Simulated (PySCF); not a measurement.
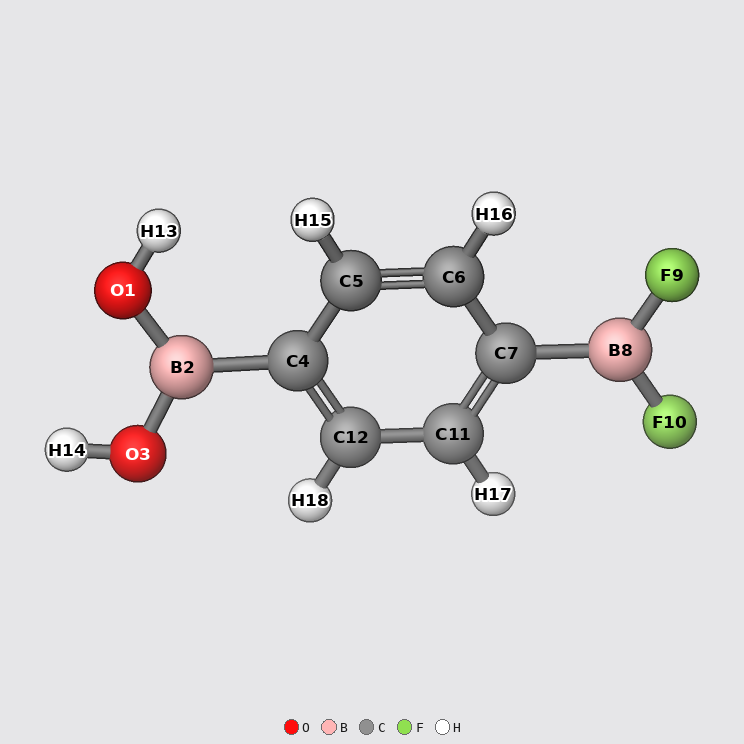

The geometry was computed by an optimisation with PBE0-D3(BJ)/def2-SVP. No frequency run is at hand to confirm it as a minimum. Electric field gradients from the ground-state density, PBE0/pcSseg-1 in benzene (IEF-PCM) (PySCF 2.14.0), non-relativistic apart from any core potentials.

Give the largest field-gradient component, the quadrupole coupling constant and the asymmetry for 17O at O1 (Q = −25.6 mb), 11B at B2 (Q = 40.59 mb), 17O at O3 (Q = −25.6 mb), 11B at B8 (Q = 40.59 mb).

| atom | V_zz (a.u.) | e²qQ/h (MHz) | η |
| --- | --- | --- | --- |
| O1 | 1.339 | −8.05 | 0.26 |
| B2 | 0.344 | 3.28 | 0.32 |
| O3 | 1.340 | −8.06 | 0.20 |
| B8 | 0.356 | 3.40 | 0.69 |

The PBE0/pcSseg-1 NMR shielding run behind this (18 atoms in its input) took 73 s on one thread (processor not recorded).
